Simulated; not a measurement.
# Changing one interface of TiC/SiC/NbC, part 4 of 8

The clean TiC/SiC/NbC junction against two with a changed interface. The lower electrode is TiC rock salt(111), the upper one NbC rock salt(111); the barrier is SiC wurtzite(0001) (whole bilayers). In the first transport cell, after relaxation, the nearest pair of electrode and barrier is Ti–C at 2.09 Å, along the normal, at the lower face and C–Si at 1.87 Å, along the normal, at the upper one. Added layers are forced onto the same net, whatever their own spacing. All share a net of side 3.076 Å, which strains the lower electrode by +0.5 %, the upper one by -3.3 % and the barrier by -0.4 %, against typed lattice constants near PBE's. The first steps treat the bulk electrodes alone.

PBE DFT, plane waves, PAW files (the session's first sound run).

So far. Step 4 (Relaxing the interfaces, 16 atoms): The largest force component on a free atom ends at 0.031 eV/Å. At one or more of this run's solves the program warned of density in the dipole ramp over its bound, where dipole, forces and levels can be off.

**5. Transmission over a wide range of energy, inserted clean, atomic planes in the barrier 8**

This step: PBE DFT, plane waves, PAW files; ballistic transmission by layer matching between semi-infinite leads.

System of this step: TiC/SiC/NbC. The cell holds 38 atoms: 8 Ti, 19 C, 4 Si and 7 Nb. Its edges and angles: a = 3.076 Å, b = 3.076 Å, c = 61.779 Å, α = 90.0°, β = 90.0°, γ = 120.0°. Regions: left electrode, 15 atoms (8 Ti and 7 C); barrier, 8 atoms (4 C and 4 Si); right electrode, 15 atoms (8 C and 7 Nb). Vacuum lies along c.

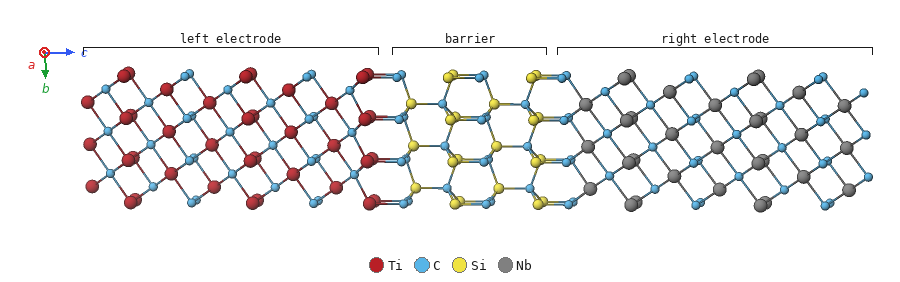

The cell of this step (titanium red, carbon blue, silicon yellow, niobium grey). 1×3×1 cells are drawn. Some periodic images of atoms are drawn too.

The relaxed core is set between ideal electrode layers (this cell holds 8 atomic planes between the electrodes; where that differs from the relaxed slab, whole periods were copied in or cut out without a new relaxation), which the solver continues as semi-infinite leads. A wide energy window on a coarse mesh (12×12) shows where the Fermi level lies against the barrier's bands; the projected density of states shows how far the metals' states reach in.

Contents of input.yaml:

```yaml
crystal:
  lattice:
    - [3.076, 0.0, 0.0]
    - [-1.538, 2.663894142, 0.0]
    - [0.0, 0.0, 61.7786316029]
  atoms:
    - { symbol: Ti, position: [0.33333333, 0.66666667, 0.1133077865] }
    - { symbol: C, position: [0.66666667, 0.33333333, 0.1335095367] }
    - { symbol: Ti, position: [0.0, 0.0, 0.1537112868] }
    - { symbol: C, position: [0.33333333, 0.66666667, 0.173913037] }
    - { symbol: Ti, position: [0.66666667, 0.33333333, 0.1941147872] }
    - { symbol: C, position: [0.0, 0.0, 0.2143165374] }
    - { symbol: Ti, position: [0.33333333, 0.66666667, 0.2345182875] }
    - { symbol: C, position: [0.66666667, 0.33333333, 0.2547200377] }
    - { symbol: Ti, position: [0.0, 0.0, 0.2749217879] }
    - { symbol: C, position: [0.33333333, 0.66666667, 0.2951235381] }
    - { symbol: Ti, position: [0.66666667, 0.33333333, 0.3153252882] }
    - { symbol: C, position: [0.0, 0.0, 0.3355270384] }
    - { symbol: Ti, position: [0.33333333, 0.66666667, 0.3557287886] }
    - { symbol: C, position: [0.66666667, 0.33333333, 0.3759305388] }
    - { symbol: Ti, position: [0.0, 0.0, 0.3910718737] }
    - { symbol: C, position: [0.0, 0.0, 0.4249568196] }
    - { symbol: Si, position: [0.33333333, 0.66666667, 0.4347337524] }
    - { symbol: C, position: [0.33333333, 0.66666667, 0.4658797176] }
    - { symbol: Si, position: [0.0, 0.0, 0.4760320785] }
    - { symbol: C, position: [0.0, 0.0, 0.506913351] }
    - { symbol: Si, position: [0.33333333, 0.66666667, 0.5172813604] }
    - { symbol: C, position: [0.33333333, 0.66666667, 0.5481038471] }
    - { symbol: Si, position: [0.0, 0.0, 0.5585913203] }
    - { symbol: C, position: [0.0, 0.0, 0.588825586] }
    - { symbol: Nb, position: [0.33333333, 0.66666667, 0.6082108709] }
    - { symbol: C, position: [0.66666667, 0.33333333, 0.6296325126] }
    - { symbol: Nb, position: [0.0, 0.0, 0.6510541544] }
    - { symbol: C, position: [0.33333333, 0.66666667, 0.6724757961] }
    - { symbol: Nb, position: [0.66666667, 0.33333333, 0.6938974378] }
    - { symbol: C, position: [0.0, 0.0, 0.7153190796] }
    - { symbol: Nb, position: [0.33333333, 0.66666667, 0.7367407213] }
    - { symbol: C, position: [0.66666667, 0.33333333, 0.7581623631] }
    - { symbol: Nb, position: [0.0, 0.0, 0.7795840048] }
    - { symbol: C, position: [0.33333333, 0.66666667, 0.8010056465] }
    - { symbol: Nb, position: [0.66666667, 0.33333333, 0.8224272883] }
    - { symbol: C, position: [0.0, 0.0, 0.84384893] }
    - { symbol: Nb, position: [0.33333333, 0.66666667, 0.8652705718] }
    - { symbol: C, position: [0.66666667, 0.33333333, 0.8866922135] }
kpoints:
  mp_grid: { grid: [12, 12, 1] }
scf:
  occupations: { method: fermi_dirac, width: 0.1 }
  max_iter: 150
hamiltonian:
  xc: pbe
output:
  transmission:
    kmesh: [12, 12]
    e_range: [-3, 3]
    de: 0.1
    leads: [[6, 8], [30, 32]]
  dos: { projected: true, e_range: [-6, 5], de: 0.05 }
  write_potential: true
  write_density: true
  volumetric_format: npy
```

The run is started by

```console
$ dft run input.yaml --threads 4 --pin off --max-ram 12288MiB --backend cpu --events-out ev --progress --plain --runs-dir out
```

Numbers of over 12 decimals in the logs are rounded to 6 here.

The log of the run:

```text
[...]
Crystal: 38 atoms, lattice volume = 506.223 Å³
Basis set: ecut = 420 eV, 9855 PW (Γ)
Bands: 178, of which v1, the nominal top of the filled ones, is band 140 counted from 1 (139 counted from 0)
Symmetry: 6 space group operations
[...]
k-points: 19 of 144 (time reversal used)
[...]
SCF iter   1: F=—  HF=-59189.937516 eV  |F-HF|=—  |Δ(HF+E_count)|=         —  Δρ=2.45e-2  dr2=4.04e2  ethr=1.77e-3  ⟨swp⟩=7.4  Hψ=16014  notcnv=0  defer=12
[...]
SCF iter  13: F=-59188.483796 eV  HF=-59188.483796 eV  |F-HF|=5.62e-8  |Δ(HF+E_count)|=   7.14e-8  Δρ=1.96e-6  dr2=9.63e-8  ethr=3.58e-11  ⟨swp⟩=14.8  Hψ=11119  notcnv=0
SCF 1 converged in 13 iterations: F = -59188.483796 eV  dr2 = 9.63e-8
[...]
transmission: 111 of 1083 steps passed
transmission: 219 of 1083 steps passed
[...]
transmission: 1083 of 1083 steps passed
WARN: The output density's exchange-correlation potential varies sharply where the density is thin. Do not read a vacuum level from v_tot or v_xc, or from such a field of the output density. On a cell that repeats whose density bears no net charge and no dipole along the vacuum's axis use v_es (v_loc + v_h of the components); under efield.dipole_correction with no amplitude use v_es + v_field, which holds any externa [...]
SCF converged after 13 iterations
Free energy (F): -59188.483796 eV
[...]
Internal energy: -59188.010239 eV  (E = F + TS)
E sigma→0 (E₀):  -59188.247017 eV
Entropy (-TS):   -0.473557 eV (-12.462 meV/atom)
Fermi energy:    10.981286 eV
[...]
--- Band table (eV; the first three rows and the last of 19) ---
  k-point 0: bands = [... 136 lower, 10.9880, 11.1021, 11.1969, 11.1969, 11.2856, 11.2856, 11.4122, 11.4122, ... 34 higher]
  k-point 1: bands = [... 136 lower, 10.8165, 10.9631, 11.0534, 11.1758, 11.3298, 11.3745, 11.3918, 11.5738, ... 34 higher]
  k-point 2: bands = [... 136 lower, 10.6089, 10.6686, 10.7332, 10.7666, 10.9403, 11.2357, 11.2807, 11.2904, ... 34 higher]
  k-point 18: bands = [... 136 lower, 10.9191, 11.0615, 11.2926, 11.7602, 12.0740, 12.0773, 12.0773, 12.3231, ... 34 higher]
--- Transmission ---
  basis      : 73 plane waves across, 57 finite elements along
  points     : 19, standing for a mesh of 12 x 12
  energies   : 61 from -3.000000 to 3.000000 eV about the Fermi level, 0.100000 eV apart; the leads are filled to 0.000000 eV, and channels, transmission and decay are at 0.000000 eV
  crystal 0  : Ti1C1, at the sites [6, 8], period 2.4961 Å, over 17.47 Å; its Hamiltonian steps by up to 12.1 meV
    offset         : up to 0.0000 Å between an atom of the period and one for which it stands
    channels       : 2.708333e-1 a spin
    conductance    : none, the energies end too early or step too widely for 300 K: set another output.transmission.e_range or a lower de, or, where they end at an eighth of basis.ecutwfc, a higher one
    slowest decay  : 0.0253 /Å at (0.1667, 0.0000)
  crystal 1  : C1Nb1, at the sites [30, 32], period 2.6468 Å, over 18.53 Å; its Hamiltonian steps by up to 54.9 meV: too much for a lead, lay more layers or, if its atoms are ordered, name the step of that order
[...]
channels       : 1.250000e0 a spin
[...]
slowest decay  : 0.3710 /Å at (0.3333, 0.3333)
  junction   : crystal 0 to crystal 1, 16.89 to 45.65 Å
    transmission   : 2.524083e-4 a spin
[...]
```

It took 3 min on 4 threads of Arm Neoverse V2, shared host; peak memory 3.2 GiB.

In the SCF lines HF is the Harris–Foulkes energy and dr2 the Hartree energy of the density residual, in eV; the loop may stop once dr2 is under the threshold and the program's other checks hold. Hψ counts applications of the Hamiltonian.

This step gave:

```
free energy                                         : -59188.4838 eV
Fermi energy                                        : 10.98 eV
level to which the leads are filled                 : 0 eV from the Fermi level
transmission at the Fermi level (a spin, zone mean) : 2.52e-4
channels of the lower lead                          : 0.2708
channels of the upper lead                          : 1.25
potential step in the lower lead                    : 12.1 meV
potential step in the upper lead                    : 54.9 meV
```

One spin. The transmission, zone mean by energy, zero at the Fermi level:

```
energy (eV)  transmission, zone mean
     -3.000                   0.0628
     -2.900                    0.175
     -2.700                   0.0850
     -2.500                   0.0539
     -2.400                    0.110
     -2.100                   0.0919
     -2.000                   0.0269
     -1.500                    0.119
     -1.000                   0.0429
     -0.500                   8.9e-4
      0.000                   2.5e-4
      0.500                  0.00475
      1.000                  0.00241
      1.500                   5.0e-4
      2.000                  0.00204
      2.500                  0.00207
      3.000                  0.00484
```

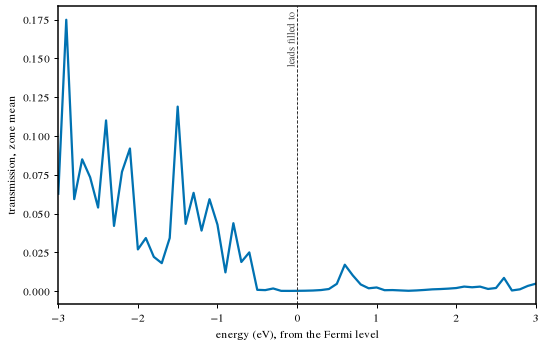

Transmission, zone mean, plotted against energy.

One spin. Table of open channels, zone mean by energy, zero at the Fermi level:

```
energy (eV)  lower lead  upper lead
     -3.000        1.01       0.875
     -2.500        1.69       0.583
     -2.000        1.98       0.417
     -1.500        1.46       0.493
     -1.000       0.958       0.688
     -0.500       0.542       0.931
      0.000       0.271        1.25
      0.500       0.542        1.39
      1.000       0.938        1.72
      1.500        1.13        1.47
      2.000        1.31        2.03
      2.500        1.72        1.46
      3.000        1.73        1.48
```

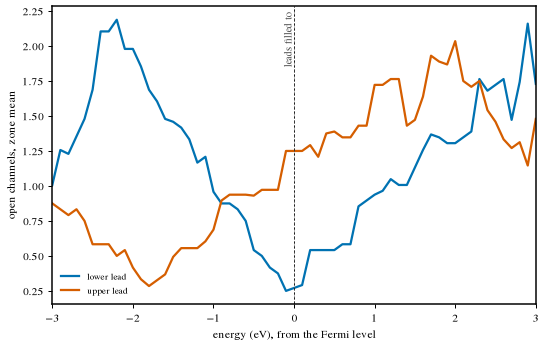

Open channels, zone mean against energy.

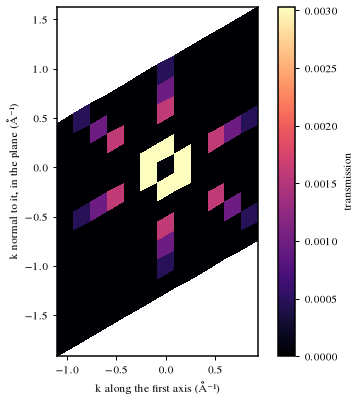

Transmission over k1 and k2. At 0.0000 eV from the Fermi level.

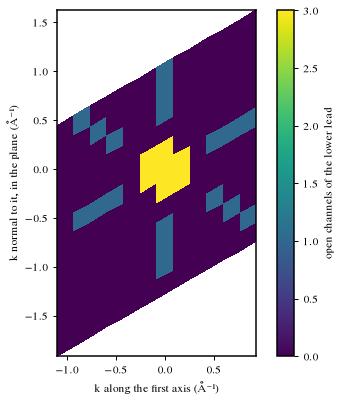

Open channels of the lower lead over k1 and k2. At 0.0000 eV from the Fermi level.

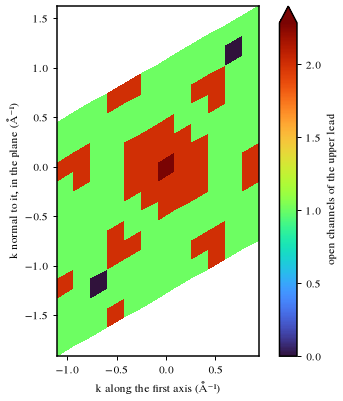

Open channels of the upper lead over k1 and k2. At 0.0000 eV from the Fermi level.

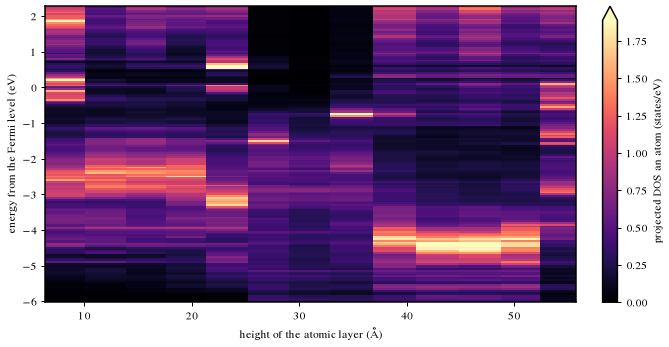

Projected DOS an atom over height of the atomic layer and energy from the Fermi level. Layers: Ti C Ti C Ti C Ti C Ti C Ti C Ti C Ti C Si C Si C Si C Si C Nb C Nb C Nb C Nb C Nb C Nb C Nb C; projections on atoms miss part of the total, and the computed bands can run out at the top of the range; a column is the mean of 3 neighbouring layers, the last of those left over.

At the Fermi level the transmission is 2.5e-4, as a zone mean for one spin on this coarse mesh. At the Fermi level the layers of this cell's barrier hold from 0.0069 to 0.15 states an eV and atom. In the worse lead the potential repeats within 55 meV, which the program flags as too much for a lead, so G carries that doubt.

**6. Conductance, inserted clean, atomic planes in the barrier 8**

The conductance needs T(E) within ten thermal energies of the Fermi level, on steps under 1.5 kT, and a finer mesh (30×30), since the current can rest on few wavevectors.

input.yaml: that of step 5 with these lines changed.

```diff
@@ -53,9 +53,5 @@
   transmission:
-    kmesh: [12, 12]
-    e_range: [-3, 3]
-    de: 0.1
+    kmesh: [30, 30]
+    e_range: [-0.26, 0.27]
+    de: 0.0375
     leads: [[6, 8], [30, 32]]
-  dos: { projected: true, e_range: [-6, 5], de: 0.05 }
-  write_potential: true
-  write_density: true
-  volumetric_format: npy
```

The log of the run:

```text
[...]
Crystal: 38 atoms, lattice volume = 506.223 Å³
Basis set: ecut = 420 eV, 9855 PW (Γ)
Bands: 178, of which v1, the nominal top of the filled ones, is band 140 counted from 1 (139 counted from 0)
Symmetry: 6 space group operations
[...]
k-points: 19 of 144 (time reversal used)
[...]
SCF iter   1: F=—  HF=-59189.937516 eV  |F-HF|=—  |Δ(HF+E_count)|=         —  Δρ=2.45e-2  dr2=4.04e2  ethr=1.77e-3  ⟨swp⟩=7.4  Hψ=16014  notcnv=0  defer=12
[...]
SCF iter  13: F=-59188.483796 eV  HF=-59188.483796 eV  |F-HF|=5.62e-8  |Δ(HF+E_count)|=   7.14e-8  Δρ=1.96e-6  dr2=9.63e-8  ethr=3.58e-11  ⟨swp⟩=14.8  Hψ=11119  notcnv=0
SCF 1 converged in 13 iterations: F = -59188.483796 eV  dr2 = 9.63e-8
[...]
transmission: 449 of 4459 steps passed
transmission: 898 of 4459 steps passed
[...]
transmission: 4459 of 4459 steps passed
SCF converged after 13 iterations
Free energy (F): -59188.483796 eV
[...]
Internal energy: -59188.010239 eV  (E = F + TS)
E sigma→0 (E₀):  -59188.247017 eV
Entropy (-TS):   -0.473557 eV (-12.462 meV/atom)
Fermi energy:    10.981286 eV
[...]
--- Band table (eV; the first three rows and the last of 19) ---
  k-point 0: bands = [... 136 lower, 10.9880, 11.1021, 11.1969, 11.1969, 11.2856, 11.2856, 11.4122, 11.4122, ... 34 higher]
  k-point 1: bands = [... 136 lower, 10.8165, 10.9631, 11.0534, 11.1758, 11.3298, 11.3745, 11.3918, 11.5738, ... 34 higher]
  k-point 2: bands = [... 136 lower, 10.6089, 10.6686, 10.7332, 10.7666, 10.9403, 11.2357, 11.2807, 11.2904, ... 34 higher]
  k-point 18: bands = [... 136 lower, 10.9191, 11.0615, 11.2926, 11.7602, 12.0740, 12.0773, 12.0773, 12.3231, ... 34 higher]
--- Transmission ---
  basis      : 73 plane waves across, 49 finite elements along
  points     : 91, standing for a mesh of 30 x 30
  filling    : by the input's occupations and mesh, since the crystals that have channels conduct as metals do. If one of these is a semiconductor, that mesh has misplaced its level
[...]
filled         : 43.0 meV under the level at which it is neutral
    channels       : 3.366667e-1 a spin
    conductance    : 3.2260e14 S/m² at 300 K; may be off by some 0.0 % by where its bands' edges are placed, 10.1 % from the k-mesh, 5.6 % from the distance to neutral
    slowest decay  : 0.0076 /Å at (0.4667, 0.0333)
[...]
filled         : 2.8 meV under the level at which it is neutral
    channels       : 1.120000e0 a spin
[...]
slowest decay  : 0.0574 /Å at (0.3667, 0.2667)
  junction   : crystal 0 to crystal 1, 16.89 to 45.65 Å
    transmission   : 2.631898e-4 a spin
    conductance    : 2.5312e11 S/m² at 300 K (2.3958e11 on every other point, 2.5375e11 on every other energy)
    error estimate : 0.2 % from the energy spacing and 0.2 % from band edges of the leads and from resonances (wavevectors taken as independent; lower de), 13.3 % from the k-mesh, 28.3 % from the steps of its leads' Hamiltonians or their offsets (lay more layers), 9.8 % from the distance to neutral
    resistance     : 3.9487e0 Ω µm² beyond half of each lead's own
```

The job ended after 3 min (4 threads; peak memory 2.7 GiB; 11 min of CPU time).

Numbers from this step:

| Property | Result |
| --- | --- |
| transmission at the Fermi level (a spin, zone mean) | 2.63e-4 |
| channels of the lower lead | 0.3367 |
| channels of the upper lead | 1.12 |
| ballistic conductance of the lower lead | 3.23e14 S/m² |
| ballistic conductance of the upper lead | 1.08e15 S/m² |
| junction conductance | 2.53e11 S/m² |
| error estimates by source, in the log's order | 0.2, 0.2, 13.3, 28.3, 9.8 % |
| resistance-area product beyond the leads | 3.949 Ω um² |

One spin. Table of transmission, zone mean by energy, zero at the Fermi level:

```
energy (eV)  transmission, zone mean
     -0.260                   8.3e-4
     -0.223                   2.7e-4
     -0.185                   2.3e-4
     -0.147                   2.3e-4
     -0.110                   2.3e-4
     -0.072                   2.3e-4
     -0.035                   2.4e-4
      0.003                   2.6e-4
      0.040                   2.9e-4
      0.077                   3.2e-4
      0.115                   3.3e-4
      0.152                   3.4e-4
      0.190                   3.7e-4
      0.228                   4.0e-4
      0.265                   4.7e-4
```

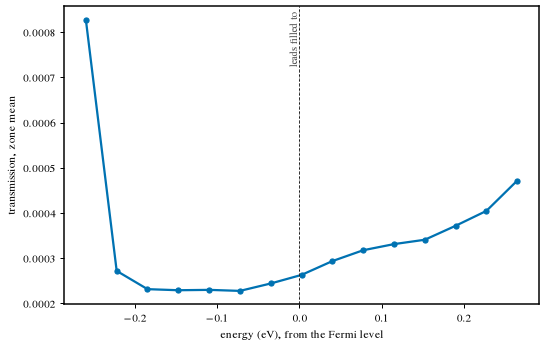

Transmission, zone mean, plotted against energy.

One spin. Open channels, zone mean against energy, zero at the Fermi level:

```
energy (eV)  lower lead  upper lead
     -0.260        0.36        1.07
     -0.223       0.333        1.10
     -0.185        0.36        1.10
     -0.147        0.34        1.13
     -0.110       0.327        1.14
     -0.072       0.313        1.14
     -0.035       0.307        1.12
      0.003       0.337        1.12
      0.040        0.36        1.19
      0.077        0.36        1.21
      0.115       0.387        1.21
      0.152       0.407        1.23
      0.190        0.42        1.25
      0.228         0.4        1.25
      0.265        0.44        1.28
```

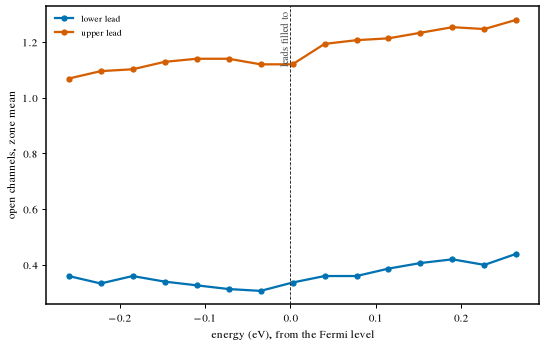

Open channels, zone mean against energy.

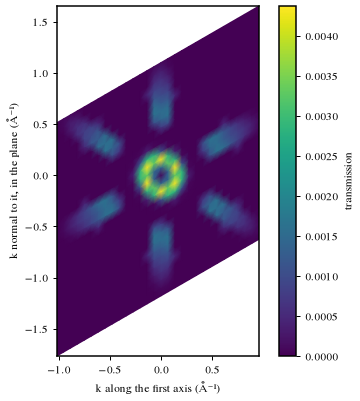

Transmission over k1 and k2. At 0.0025 eV from the Fermi level.

G = 2.5e11 S/m² (1/G = 3.95 Ω µm²). The largest error estimate is 28 %, from the leads' potential steps. In the worse lead the potential repeats within 55 meV, which the program flags as too much for a lead, so G carries that doubt. By hand, Landauer's formula with T at one energy: G = (e²/h) ΣT / A = 3.874e-5 S × 5.3e-4 / 8.194 Å² = 2.5e11 S/m², with T summed over both spins. The printed value averages T over the Fermi window and is 1.0 times this.

(Part 4 of 8 ends here.)

[Logs are printed without paths, hosts, clocks, repeated set-up lines and the standing remarks that a program may print on its own settings, such as how far it seeks lower states.]

[Hosts, paths, dates, database ids (printed as entryN), source tags and the programs' standing remarks are cut or masked in the printed files.]
